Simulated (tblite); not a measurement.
# C3H9BCl2Si: geometry relaxation (part 1 of 3)

- system: C3H9BCl2Si
- method: GFN2-xTB geometry optimisation, gas phase (tblite 0.8.0)

It belongs to a series of runs on one base structure; here: H on C replaced by BH2.

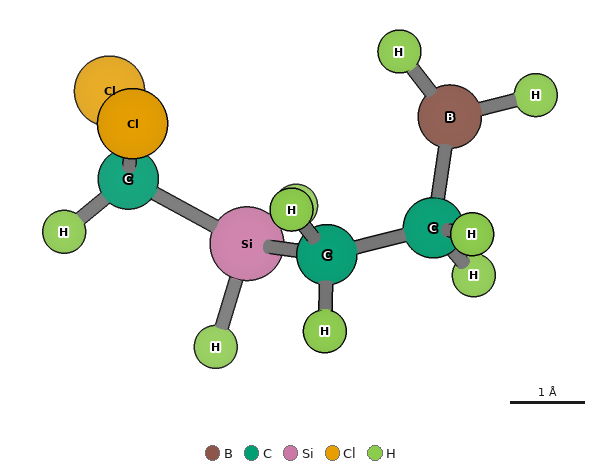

**Figure 1.** The structure as given in the input (ball-and-stick view, seen at a tilt).

## Input
```
{"job": {"kind": "relax", "xc": "GFN2-xTB", "basis": "xTB"}, "charge": 0, "multiplicity": 1}
B     -1.849000     1.287100     0.067700
C     -1.736600    -0.182700    -0.547800
C     -0.323900    -0.640300    -0.747600
Si     0.747600    -0.698800     0.728900
C      2.418600     0.076600     0.457100
Cl     2.747000     1.128800     1.852700
Cl     2.437000     0.960200    -1.076300
H     -2.987800     1.654700     0.218300
H     -1.098000     2.141700    -0.231300
H     -2.338800    -0.840500     0.120400
H     -2.254600    -0.147700    -1.520900
H      0.207600    -0.002000    -1.502000
H     -0.372100    -1.639700    -1.213200
H      1.057900    -2.147900     0.967300
H      0.109200    -0.239600     1.985000
H      3.228400    -0.701000     0.430100
```

The first line tells a small driver script what to run in tblite; the rest is the geometry in Å.

Run on 1 CPU thread, shared host.

Launch command:
```bash
OMP_NUM_THREADS=1 python <driver script> task.json out
```

## The program's output
```
step      E/eV     max force
  0    -626.46631    2.745
  1    -626.72740    1.590
  2    -626.84342    1.006
  3    -626.92297    0.710
  4    -626.97544    0.495
  5    -626.99036    0.285
  6    -626.99769    0.222
  7    -627.00329    0.204
  8    -627.00843    0.191
  9    -627.01316    0.143
 10    -627.01641    0.143
 11    -627.01855    0.173
 12    -627.02017    0.154
 13    -627.02154    0.104
 14    -627.02262    0.077
 15    -627.02350    0.074
 16    -627.02422    0.060
 17    -627.02488    0.063
 18    -627.02566    0.083
 19    -627.02677    0.121
 20    -627.02818    0.127
 21    -627.02949    0.082
 22    -627.03041    0.059
 23    -627.03115    0.065
 24    -627.03197    0.082
 25    -627.03290    0.071
 26    -627.03371    0.069
 27    -627.03433    0.060
 28    -627.03486    0.067
 29    -627.03540    0.068
 30    -627.03583    0.045
 31    -627.03609    0.037
 32    -627.03630    0.038
 33    -627.03656    0.052
 34    -627.03690    0.052
 35    -627.03723    0.051
 36    -627.03748    0.038
 37    -627.03771    0.045
 38    -627.03798    0.058
 39    -627.03833    0.066
 40    -627.03873    0.061
 41    -627.03917    0.054
 42    -627.03970    0.066
 43    -627.04035    0.070
 44    -627.04104    0.065
 45    -627.04169    0.054
 46    -627.04244    0.075
 47    -627.04371    0.104
 48    -627.04617    0.141
 49    -627.04976    0.207
 50    -627.05431    0.240
 51    -627.05566    0.335
 52    -627.06106    0.250
 53    -627.06537    0.151
 54    -627.06941    0.137
 55    -627.07646    0.301
 56    -627.08213    0.223
 57    -627.08818    0.195
 58    -627.09196    0.119
 59    -627.09570    0.142
 60    -627.09937    0.162
 61    -627.10180    0.139
 62    -627.10509    0.129
 63    -627.10921    0.114
 64    -627.11121    0.091
 65    -627.11386    0.107
 66    -627.11554    0.101
 67    -627.11694    0.121
 68    -627.11812    0.093
 69    -627.11917    0.080
 70    -627.12098    0.079
 71    -627.12189    0.072
 72    -627.12318    0.065
 73    -627.12405    0.063
 74    -627.12508    0.097
 75    -627.12627    0.123
 76    -627.12738    0.112
 77    -627.12807    0.061
 78    -627.12862    0.044
 79    -627.12910    0.058
 80    -627.12970    0.083
 81    -627.13034    0.095
 82    -627.13117    0.095
 83    -627.13204    0.080
 84    -627.13284    0.073
 85    -627.13352    0.079
 86    -627.13422    0.066
 87    -627.13500    0.059
 88    -627.13585    0.071
 89    -627.13660    0.071
 90    -627.13726    0.062
 91    -627.13794    0.057
 92    -627.13871    0.060
 93    -627.13943    0.057
 94    -627.13990    0.043
 95    -627.14021    0.054
 96    -627.14049    0.046
 97    -627.14083    0.047
 98    -627.14133    0.034
 99    -627.14168    0.030
100    -627.14192    0.028
101    -627.14206    0.025
102    -627.14217    0.024
103    -627.14231    0.026
104    -627.14254    0.036
105    -627.14289    0.046
106    -627.14330    0.056
107    -627.14360    0.046
108    -627.14377    0.034
109    -627.14391    0.033
110    -627.14403    0.037
111    -627.14417    0.036
112    -627.14431    0.028
113    -627.14444    0.030
114    -627.14456    0.028
115    -627.14469    0.028
116    -627.14484    0.029
117    -627.14499    0.032
118    -627.14512    0.029
119    -627.14525    0.031
120    -627.14543    0.037
121    -627.14566    0.036
122    -627.14590    0.036
123    -627.14613    0.044
124    -627.14638    0.056
125    -627.14674    0.058
126    -627.14729    0.067
127    -627.14807    0.068
128    -627.14906    0.078
129    -627.14998    0.087
130    -627.15061    0.063
131    -627.15098    0.046
132    -627.15134    0.045
133    -627.15177    0.083
134    -627.15214    0.085
135    -627.15269    0.067
136    -627.15313    0.047
137    -627.15354    0.041
138    -627.15390    0.063
139    -627.15430    0.065
140    -627.15481    0.063
141    -627.15541    0.049
142    -627.15593    0.043
143    -627.15637    0.066
144    -627.15681    0.047
145    -627.15705    0.030
146    -627.15711    0.036
147    -627.15720    0.026
148    -627.15725    0.018
149    -627.15736    0.019
150    -627.15741    0.012
151    -627.15744    0.010
152    -627.15746    0.011
153    -627.15747    0.012
154    -627.15749    0.013
155    -627.15752    0.014
156    -627.15756    0.016
157    -627.15760    0.018
158    -627.15765    0.015
159    -627.15770    0.017
160    -627.15776    0.019
161    -627.15781    0.013
162    -627.15784    0.011
163    -627.15786    0.012
164    -627.15788    0.012
165    -627.15792    0.016
166    -627.15798    0.022
167    -627.15806    0.026
168    -627.15815    0.028
169    -627.15822    0.028
170    -627.15830    0.024
171    -627.15838    0.019
172    -627.15846    0.024
173    -627.15852    0.023
174    -627.15857    0.018
175    -627.15860    0.013
176    -627.15863    0.014
177    -627.15866    0.012
178    -627.15869    0.011
179    -627.15871    0.009
```

## Trajectory as extended XYZ (Å, eV, eV/Å), 30 of the 180 frames kept, from step=0 to step=179
```
16
Properties=species:S:1:pos:R:3:forces:R:3 step=0 energy=-626.46631
B    -1.8490    1.2871    0.0677   -1.3600   0.4150  -1.6130
C    -1.7366   -0.1827   -0.5478   -0.8630   1.1320   1.0560
C    -0.3239   -0.6403   -0.7476    0.1680  -0.4540  -2.2250
Si    0.7476   -0.6988    0.7289   -0.6760  -1.7030   2.0440
C     2.4186    0.0766    0.4571    1.3350  -0.2690  -0.0250
Cl    2.7470    1.1288    1.8527    0.2470   0.1230  -0.1950
Cl    2.4370    0.9602   -1.0763    0.4750   0.2330   0.1090
H    -2.9878    1.6547    0.2183    0.7010  -0.2130   0.4790
H    -1.0980    2.1417   -0.2313    0.2360  -0.3180   0.5020
H    -2.3388   -0.8405    0.1204    0.5740  -0.0330  -0.6180
H    -2.2546   -0.1477   -1.5209    0.0100  -0.0740   0.3370
H     0.2076   -0.0020   -1.5020   -0.7870  -0.3400   0.3680
H    -0.3721   -1.6397   -1.2132    0.2040   0.1540   0.0940
H     1.0579   -2.1479    0.9673    0.0090   0.3420   0.0690
H     0.1092   -0.2396    1.9850    0.2160   0.1200  -0.3160
H     3.2284   -0.7010    0.4301   -0.4880   0.8860  -0.0660
16
Properties=species:S:1:pos:R:3:forces:R:3 step=6 energy=-626.99769
B    -1.9318    1.3422   -0.0906    0.0090  -0.0640   0.1690
C    -1.7463   -0.1444   -0.5352   -0.1440   0.0050  -0.0890
C    -0.3298   -0.6616   -0.7858   -0.0130   0.0000  -0.0950
Si    0.7092   -0.7909    0.7866    0.0920  -0.1010   0.0420
C     2.4210    0.0652    0.4713    0.1070   0.0220   0.0120
Cl    2.7883    1.1494    1.8307    0.0540   0.0320  -0.0060
Cl    2.4977    0.9843   -1.0490    0.0390   0.0390   0.0750
H    -2.9895    1.6669    0.2892    0.0270   0.0780  -0.0070
H    -1.0636    2.1174   -0.1796   -0.0090   0.0090  -0.0130
H    -2.2932   -0.8573    0.0844   -0.0030   0.0210   0.0680
H    -2.2787   -0.1504   -1.4927   -0.1150  -0.0960  -0.1640
H     0.1501   -0.0047   -1.5115    0.0120  -0.0210   0.0040
H    -0.3727   -1.6554   -1.2414   -0.0780   0.0600  -0.0570
H     1.0752   -2.1968    1.0026   -0.0100  -0.0340   0.1290
H     0.1125   -0.2071    1.9895    0.0460   0.0090  -0.1020
H     3.2440   -0.6478    0.4199   -0.0130   0.0390   0.0330
16
Properties=species:S:1:pos:R:3:forces:R:3 step=12 energy=-627.02017
B    -1.9366    1.3375   -0.0775    0.0050  -0.0180  -0.0440
C    -1.7700   -0.1438   -0.5578    0.0510  -0.0670   0.0060
C    -0.3436   -0.6621   -0.7976    0.0360  -0.0210  -0.0140
Si    0.7177   -0.8154    0.7747    0.0360   0.1130  -0.0990
C     2.4350    0.0696    0.4816   -0.0150  -0.0310  -0.0050
Cl    2.8106    1.1622    1.8343   -0.0160  -0.0410   0.0230
Cl    2.5165    1.0029   -1.0299   -0.0050  -0.0080   0.0230
H    -2.9825    1.6920    0.3015   -0.0390   0.0110   0.0320
H    -1.0654    2.1070   -0.1708    0.0600   0.0060   0.0200
H    -2.2941   -0.8495    0.0897   -0.0630   0.0040   0.0170
H    -2.3095   -0.1849   -1.5154   -0.0040  -0.0260   0.0470
H     0.1493   -0.0052   -1.5151   -0.0120   0.0070   0.0040
H    -0.3969   -1.6476   -1.2683   -0.0300   0.0150  -0.0280
H     1.0758   -2.2150    1.0487   -0.0110   0.0270   0.0210
H     0.1264   -0.1986    1.9604   -0.0090   0.0190  -0.0230
H     3.2595   -0.6401    0.4297    0.0160   0.0100   0.0200
16
Properties=species:S:1:pos:R:3:forces:R:3 step=19 energy=-627.02677
B    -1.9340    1.3341   -0.0819    0.0280  -0.0470   0.0250
C    -1.7766   -0.1538   -0.5553    0.0450  -0.0060  -0.0190
C    -0.3475   -0.6671   -0.8117   -0.0330   0.0200   0.0040
Si    0.7254   -0.8018    0.7558   -0.0800   0.0420  -0.0810
C     2.4476    0.0679    0.4835   -0.0370  -0.0340   0.0150
Cl    2.8067    1.1428    1.8527    0.0040   0.0150   0.0420
Cl    2.5270    1.0102   -1.0175    0.0270   0.0340  -0.0260
H    -2.9764    1.6946    0.3088    0.0200   0.0040  -0.0190
H    -1.0465    2.0916   -0.1578   -0.0200  -0.0330   0.0010
H    -2.3054   -0.8483    0.1048    0.0590   0.0220  -0.0200
H    -2.3234   -0.2099   -1.5077   -0.0110   0.0020   0.0460
H     0.1353    0.0006   -1.5277   -0.0390  -0.0160   0.0070
H    -0.4085   -1.6465   -1.2954    0.0320   0.0230   0.0390
H     1.0685   -2.1922    1.0694    0.0180  -0.0630   0.0050
H     0.1249   -0.1759    1.9301   -0.0270   0.0590   0.0010
H     3.2753   -0.6374    0.4386    0.0160  -0.0230  -0.0230
16
Properties=species:S:1:pos:R:3:forces:R:3 step=25 energy=-627.03290
B    -1.9205    1.3166   -0.0721   -0.0210   0.0610  -0.0100
C    -1.7775   -0.1663   -0.5544   -0.0470   0.0290   0.0300
C    -0.3533   -0.6660   -0.8310    0.0070   0.0030  -0.0070
Si    0.7165   -0.7829    0.7349    0.0240  -0.0330   0.0580
C     2.4525    0.0616    0.4861    0.0210   0.0390  -0.0060
Cl    2.7972    1.1117    1.8817    0.0160  -0.0070  -0.0150
Cl    2.5540    1.0281   -1.0008   -0.0050   0.0260   0.0100
H    -2.9615    1.6940    0.3055    0.0130  -0.0060   0.0020
H    -1.0234    2.0617   -0.1421    0.0010  -0.0060   0.0170
H    -2.2867   -0.8514    0.1263    0.0130  -0.0630   0.0240
H    -2.3525   -0.2317   -1.4872   -0.0030  -0.0110  -0.0090
H     0.1039    0.0089   -1.5536    0.0600   0.0030  -0.0270
H    -0.4036   -1.6463   -1.3084    0.0130  -0.0390  -0.0150
H     1.0581   -2.1723    1.0817   -0.0430   0.0360  -0.0130
H     0.1055   -0.1165    1.8861   -0.0030   0.0000  -0.0380
H     3.2837   -0.6404    0.4359   -0.0450  -0.0330   0.0010
16
Properties=species:S:1:pos:R:3:forces:R:3 step=31 energy=-627.03609
B    -1.9173    1.3129   -0.0690    0.0010  -0.0240   0.0090
C    -1.7797   -0.1736   -0.5493    0.0260  -0.0060  -0.0150
C    -0.3531   -0.6644   -0.8445    0.0190  -0.0120   0.0020
Si    0.7138   -0.7703    0.7242   -0.0040   0.0080   0.0140
C     2.4542    0.0652    0.4862   -0.0110  -0.0040  -0.0020
Cl    2.8034    1.0937    1.8953    0.0320  -0.0160  -0.0080
Cl    2.5686    1.0514   -0.9867   -0.0050  -0.0040   0.0150
H    -2.9552    1.6983    0.3063   -0.0020  -0.0030  -0.0010
H    -1.0090    2.0455   -0.1269   -0.0160   0.0040   0.0030
H    -2.2659   -0.8685    0.1416    0.0130   0.0280  -0.0060
H    -2.3709   -0.2486   -1.4714    0.0100  -0.0090  -0.0050
H     0.1050    0.0076   -1.5712   -0.0130  -0.0070   0.0010
H    -0.3968   -1.6495   -1.3151   -0.0160   0.0060  -0.0160
H     1.0354   -2.1583    1.0872   -0.0220   0.0170   0.0060
H     0.0896   -0.0780    1.8496   -0.0080   0.0040   0.0190
H     3.2702   -0.6543    0.4321   -0.0030   0.0200  -0.0170
16
Properties=species:S:1:pos:R:3:forces:R:3 step=37 energy=-627.03771
B    -1.9155    1.3061   -0.0660    0.0050  -0.0040  -0.0120
C    -1.7739   -0.1779   -0.5517   -0.0020  -0.0100  -0.0090
C    -0.3485   -0.6676   -0.8526   -0.0070   0.0190  -0.0080
Si    0.7075   -0.7571    0.7247   -0.0070   0.0090  -0.0290
C     2.4527    0.0669    0.4865    0.0050  -0.0110   0.0010
Cl    2.8270    1.0757    1.9025    0.0110  -0.0080   0.0150
Cl    2.5702    1.0665   -0.9761   -0.0220   0.0100  -0.0050
H    -2.9530    1.6945    0.3066   -0.0200  -0.0220   0.0000
H    -1.0087    2.0396   -0.1149    0.0170   0.0190   0.0010
H    -2.2486   -0.8691    0.1499   -0.0170   0.0020  -0.0050
H    -2.3718   -0.2644   -1.4677   -0.0060   0.0000  -0.0070
H     0.1052    0.0037   -1.5821    0.0050   0.0120   0.0020
H    -0.3981   -1.6510   -1.3276    0.0200   0.0100   0.0390
H     1.0094   -2.1445    1.0971    0.0060  -0.0190   0.0300
H     0.0765   -0.0547    1.8409    0.0070   0.0090   0.0060
H     3.2620   -0.6579    0.4191    0.0040  -0.0150  -0.0200
16
Properties=species:S:1:pos:R:3:forces:R:3 step=43 energy=-627.04035
B    -1.9143    1.3006   -0.0704   -0.0310   0.0350  -0.0020
C    -1.7672   -0.1807   -0.5631   -0.0320   0.0350   0.0150
C    -0.3395   -0.6596   -0.8582   -0.0080  -0.0130   0.0260
Si    0.6992   -0.7396    0.7287    0.0280  -0.0120   0.0630
C     2.4521    0.0630    0.4840    0.0130   0.0020  -0.0090
Cl    2.8758    1.0374    1.9124   -0.0130  -0.0480  -0.0270
Cl    2.5454    1.0915   -0.9616   -0.0020   0.0150   0.0210
H    -2.9617    1.6657    0.3022    0.0200   0.0190  -0.0110
H    -1.0119    2.0455   -0.1006   -0.0510  -0.0460  -0.0050
H    -2.2369   -0.8651    0.1491   -0.0010  -0.0160  -0.0150
H    -2.3707   -0.2814   -1.4739    0.0140   0.0130  -0.0070
H     0.1125    0.0069   -1.5929    0.0020   0.0010   0.0110
H    -0.3807   -1.6497   -1.3153    0.0190  -0.0320  -0.0350
H     0.9730   -2.1282    1.1295    0.0150   0.0310   0.0020
H     0.0689   -0.0255    1.8398    0.0220   0.0190  -0.0220
H     3.2483   -0.6719    0.3788    0.0050  -0.0040  -0.0050
```

The GFN2-xTB geometry optimisation behind this (16 atoms in its input) needed 2.5 s of wall time on one thread of Arm Neoverse N1, with a peak memory of 0.18 GiB. The machine was shared with other jobs, which can slow a run.
